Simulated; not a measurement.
Run report: SrZrO₃, single-point calculation

System: SrZrO₃ (5 atoms in the cell).
Method: DFT, PBE, plane waves, PAW, no spin polarisation.

The structure was built on a prototype by a generator; it need not be a known phase. The geometry comes from this level: r2SCAN (a point of a series of volumes). It belongs to a series of runs on one base structure; here: volume -8%. Figures and captions count atoms from 1; the log counts them from 0 in places.

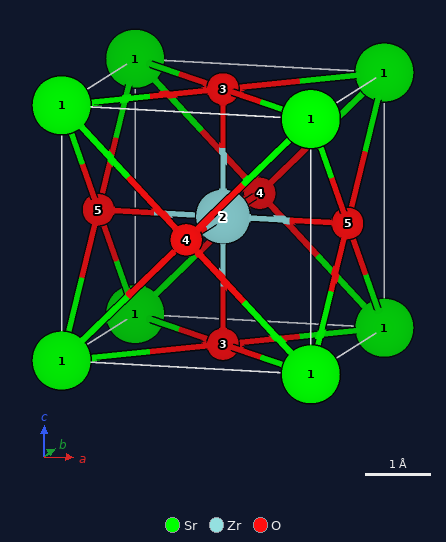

Figure 1. The input geometry (ball-and-stick view of the cell of the calculation, seen slightly off an axis; atoms are numbered from 1 in the order of the input). An atom can appear more than once, as a periodic image.

Key numbers

```json
{"quantity": "outcome", "value": "converged"}
{"quantity": "space group (tolerance 0.01 Å)", "value": "Pm-3m (221)"}
{"quantity": "electrons treated", "value": "40"}
{"quantity": "free energy", "value": "−9433.7043 eV"}
{"quantity": "Fermi energy", "value": "11.900 eV"}
{"quantity": "gap on the k-point mesh", "value": "3.32 eV"}
{"quantity": "pressure", "value": "17.13 GPa"}
{"quantity": "largest force (length of the vector)", "value": "under 0.001 eV/Å"}
{"quantity": "hardware", "value": "2 threads of Arm Neoverse V2, 24 GiB of memory available, shared host"}
{"quantity": "peak memory", "value": "0.27 GiB"}
```

Notes

The program warns: the cutoff is below the recommended one. So coarse a mesh can miss the band edges, so the true gap of this method can be much smaller, or zero. The k-point mesh is coarse for a cell of this size, so the results may not be converged.

Input file
```yaml
crystal:
  lattice:
    - [4.0339776541, 0.0, 0.0]
    - [0.0, 4.0339776541, 0.0]
    - [0.0, 0.0, 4.0339776541]
  atoms:
    - { symbol: Sr, position: [0.0, 0.0, 0.0] }
    - { symbol: Zr, position: [0.5, 0.5, 0.5] }
    - { symbol: O, position: [0.5, 0.5, 0.0] }
    - { symbol: O, position: [0.5, 0.0, 0.5] }
    - { symbol: O, position: [0.0, 0.5, 0.5] }
kpoints:
  mp_grid: { grid: [2, 2, 2] }
hamiltonian:
  xc: pbe
scf:
  occupations: { method: fermi_dirac, width: 0.02 }
  n_extra_bands: 5
output:
  forces: true
  stress: true
  eigenvalues: true
basis:
  ecutwfc: 260
```

Launch command:
```bash
dft run input.yaml --threads 2 --pin off --max-ram 3686MiB --backend cpu --events-out ev --progress --plain --runs-dir out
```

The program's output
```
Warning: basis.ecutwfc = 260 eV is below the records' recommended 420 eV, and the density's cutoff is lower with it unless basis.ecutrho_ratio is high enough to keep the records' density cutoff: compare with a run at a higher cutoff
scf.n_extra_bands = 5 over 20 filled bands (N_el = 40.0): the run solves 25 bands
Engine: dft, aarch64-unknown-linux-gnu
Pseudopotentials: kind: paw
Pseudopotential: Sr, paw, valence charge 10, recommended cutoff 420 eV (normal), Sr.paw
Pseudopotential: Zr, paw, valence charge 12, recommended cutoff 420 eV (normal), Zr.paw
Pseudopotential: O, paw, valence charge 6, recommended cutoff 420 eV (normal), O.paw
Functional definition: PBE
  parameter kappa = 0.804
  parameter beta = 0.06672455060314922
  exchange = pbe_x(kappa = kappa, mu = beta*pi^2/3)
  correlation = pbe_c(beta = beta)
Crystal: 5 atoms, lattice volume = 65.645 Å³
Basis set: ecut = 260 eV, 619 PW (Γ), exchange–correlation on 48×48×48 points (8 copies of the dense FFT grid, shifted against one another)
Bands: 25, of which v1, the nominal top of the filled ones, is band 20 counted from 1 (19 counted from 0)
Symmetry: 48 space group operations
Space group: Pm-3m (ITA 221), of the structure as read, at distance tolerance 4.0e-5 Å
k-points: 4 of 8
Non-local potential: Sr, projectors of the file, l = 0: 3, l = 1: 2, l = 2: 2
Non-local potential: Zr, projectors of the file, l = 0: 3, l = 1: 2, l = 2: 2, l = 3: 2
Non-local potential: O, projectors of the file, l = 0: 2, l = 1: 2, l = 2: 1
PAW form: soft (Blöchl's): semilocal exchange-correlation on the pseudo side does not see the compensation charge
PAW one-centre angular grid: Sr, 110 points (default); XC on 64 Gauss nodes
PAW one-centre angular grid: Zr, 590 points (default); XC on 64 Gauss nodes
PAW one-centre angular grid: O, 110 points (default); XC on 64 Gauss nodes
Initial density: superposition of atomic densities (neutral atoms: chi_scale 0, normalization atom), corrected by the library's trained network
Initial wavefunctions: pseudopotential atomic-orbital guess
Functional: x = pbe(κ = 0.804, μ = 0.2195149727645171), c = pbe(β = 0.06672455060314922)
SCF iter   1: F=—  HF=-9433.737666 eV  |F-HF|=—  |Δ(HF+E_count)|=         —  Δρ=3.92e-2  dr2=2.55e-1  ethr=1.77e-3  ⟨swp⟩=8.0  Hψ=546  notcnv=0
preconditioner: auto → Resta (q_TF=auto, 2.512 Å⁻¹)  ε∞=3.7  [insulator: Δε(μ)=3.211 eV  Ē_g=16.616 eV  σ=0.020 eV  W_gap=1.00  n_scr=18 (ndim 8)  ℏωp=27.5 eV  f_vac=0.000  D(μ)=0.00/eV (n_scr^D=0)  ε∞_Penn≈3.7]
SCF iter   2: F=—  HF=-9433.696200 eV  |F-HF|=—  |Δ(HF+E_count)|=   4.15e-2  Δρ=1.56e-2  dr2=4.71e-2  ethr=6.37e-4  ⟨swp⟩=2.2  Hψ=205  notcnv=0  defer=4
SCF iter   3: F=—  HF=-9433.700819 eV  |F-HF|=—  |Δ(HF+E_count)|=   4.62e-3  Δρ=7.36e-3  dr2=7.33e-3  ethr=1.18e-4  ⟨swp⟩=2.0  Hψ=139  notcnv=0  defer=4
SCF iter   4: F=—  HF=-9433.703340 eV  |F-HF|=—  |Δ(HF+E_count)|=   2.52e-3  Δρ=3.68e-4  dr2=3.69e-5  ethr=1.83e-5  ⟨swp⟩=2.0  Hψ=148  notcnv=0  defer=4
SCF iter   5: F=—  HF=-9433.704323 eV  |F-HF|=—  |Δ(HF+E_count)|=   9.83e-4  Δρ=7.86e-5  dr2=2.58e-6  ethr=9.21e-8  ⟨swp⟩=2.0  Hψ=174  notcnv=0  defer=4
SCF iter   6: F=—  HF=-9433.704323 eV  |F-HF|=—  |Δ(HF+E_count)|=   1.17e-7  Δρ=1.48e-5  dr2=1.51e-7  ethr=6.46e-9  ⟨swp⟩=2.5  Hψ=150  notcnv=0  defer=4
SCF iter   7: F=-9433.704324 eV  HF=-9433.704324 eV  |F-HF|=5.11e-9  |Δ(HF+E_count)|=   4.77e-8  Δρ=3.90e-6  dr2=7.07e-9  ethr=2.50e-10  ⟨swp⟩=8.2  Hψ=392  notcnv=0
SCF 1 converged in 7 iterations: F = -9433.704324 eV  dr2 = 7.07e-9
  greatest PAW one-centre occupation: 1.005 electrons in one spin orbital (limit 2), on the Zr atom at site 1 (counted from 0), in its partial waves of l = 0
```

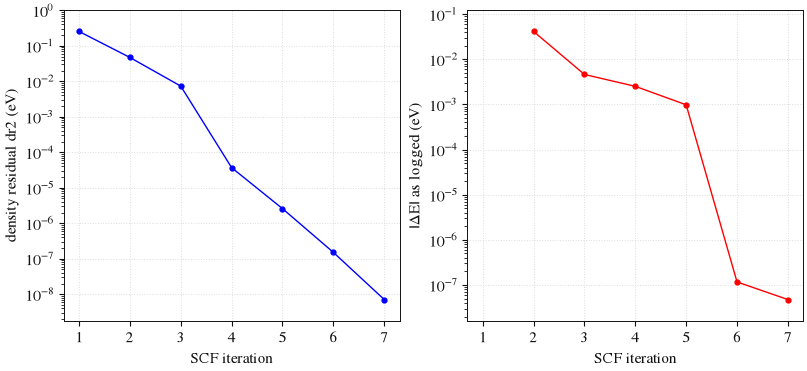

Figure 2. Convergence of the self-consistent field: density residual dr2 and size of the energy change against the SCF iteration. The residual falls at every step.

```
SCF converged after 7 iterations
Free energy (F): -9433.704324 eV
Harris-Foulkes:  -9433.704324 eV  (|F-HF|=5.11e-9)
Internal energy: -9433.704324 eV  (E = F + TS)
E sigma→0 (E₀):  -9433.704324 eV
Fermi energy:    11.900007 eV
--- Per-component energies (eV) ---
  E_band       = -126.657599
  E_kinetic    = 1140.267083
  E_local      = -2188.011887  (includes V_loc(G=0)·N_el)
  E_nonlocal   = 402.328911
  E_hartree    = 695.712825
  E_xc         = -568.919471
  E_vxc        = -651.865937  (∫ρ·V_xc dr)
  E_paw        = -6116.263645  (= ΣΔE_a)
  E_vpaw       = -220.842834  (= ΣTr[D̂ρ^β])
  E_aug_tail   = 0.041006  (compensation charges beyond the density's cutoff)
  E_ewald      = -2798.859146
  E_smearing   = -0.000000  (= −TS)
  E_closure    = -0.000000  (closes the sum)
  Σ components = -9433.704324   (vs F -9433.704324, Δ=0.00e0)
--- Forces (eV/Å), atoms counted from 1 ---
  atom   1  Sr     0.00000000     0.00000000     0.00000000
  atom   2  Zr     0.00000000    -0.00000000     0.00000000
  atom   3  O     -0.00000000    -0.00000000    -0.00000000
  atom   4  O     -0.00000000     0.00000000    -0.00000000
  atom   5  O     -0.00000000     0.00000000     0.00000000
  max |Σ_I F_I| component: 2.99e-24 eV/Å
--- Stress (GPa, compression-positive) ---
       17.133017       0.000000       0.000000
        0.000000      17.133017       0.000000
        0.000000       0.000000      17.133017
  P = ⅓ Tr σ = 17.1330 GPa (171.330 kbar)
--- Band table (eV) ---
  k-point 0: bands = ["-36.4964", "-22.9983", "-14.7864", "-14.7864", "-14.7864", "-6.8162", "-6.4579", "-6.4579", "-4.9621", "-4.9621", "-4.9621", "8.4354", "8.4354", "8.4354", "9.1562", "9.1562", "9.1562", "9.9998", "9.9998", "9.9998", "13.5591", "13.5591", "13.5591", "15.2571", "15.2571"]
  k-point 1: bands = ["-36.4889", "-22.9871", "-15.1954", "-14.7739", "-14.7739", "-7.1538", "-6.4325", "-5.0408", "-4.9434", "-4.9434", "-4.4822", "6.2274", "7.9617", "7.9617", "7.9707", "8.2664", "8.2664", "8.3818", "9.9374", "9.9374", "14.0495", "16.5017", "16.5017", "16.9847", "17.0408"]
  k-point 2: bands = ["-36.4841", "-22.9733", "-15.1980", "-15.1980", "-14.7666", "-6.5628", "-5.7048", "-5.7048", "-4.9043", "-4.3504", "-4.3504", "5.7280", "5.9918", "6.3790", "7.5266", "7.5266", "8.7000", "8.7000", "9.7388", "10.1130", "16.4894", "16.4894", "17.1204", "17.1638", "18.5408"]
  k-point 3: bands = ["-36.4793", "-22.9617", "-15.1794", "-15.1794", "-15.1794", "-5.1640", "-5.1640", "-5.1640", "-5.0265", "-5.0265", "-5.0265", "6.0326", "6.0326", "6.4866", "6.4866", "6.4866", "6.6644", "10.2409", "10.2409", "10.2409", "16.5672", "16.5672", "16.5672", "18.0147", "18.0147"]
```

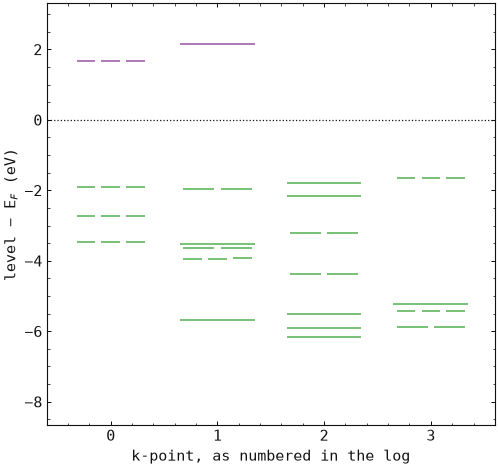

Figure 3. Kohn–Sham levels near the Fermi level (dotted) at the few k-points that the log prints; levels within 0.02 eV of each other stand side by side. Among these points the highest filled and lowest empty levels are 3.32 eV apart, which is the gap on the mesh.

Timing: the PBE single point behind this (5 atoms in its input) took 0.4 s of wall time on 2 threads of Arm Neoverse V2. The machine was shared, so the time is rough. The program was a development build.
